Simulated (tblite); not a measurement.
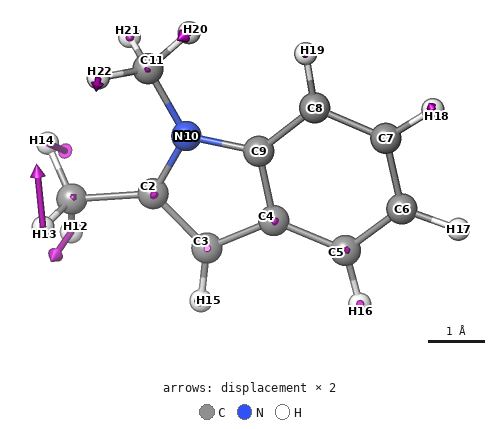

This is a relaxation of C10H11N. The starting structure is drawn; purple arrows show the displacements, 2 times their true length. The two geometries are superimposed by the best rigid fit.

Style: ball-and-stick. Shown at a tilt.

Computed with GFN2-xTB geometry optimisation, gas phase in tblite. 

Q: Describe the change and its energy.

A: The largest move after the best rigid fit is that of an H atom, 0.59 Å. Largest moves by element: H 0.59 Å, C 0.07 Å, N 0.02 Å. Among the contacts that change: C–C 1.367 → 1.418 Å, C–N 1.336 → 1.376 Å, C–H 1.130 → 1.094 Å, C–C 1.394 → 1.365 Å. Among the angles between lasting bonds that change: C–C–N 126.6° → 121.1°, C–C–H 114.8° → 119.2°, C–C–H 105.2° → 109.6°. Among other motions, torsion angles change about C–C by about 30°. Over 72 geometry steps the energy falls by 0.383 eV. The run took 1.6 s on 1 thread of Intel(R) Xeon(R) Processor @ 2.50GHz, on a shared host.
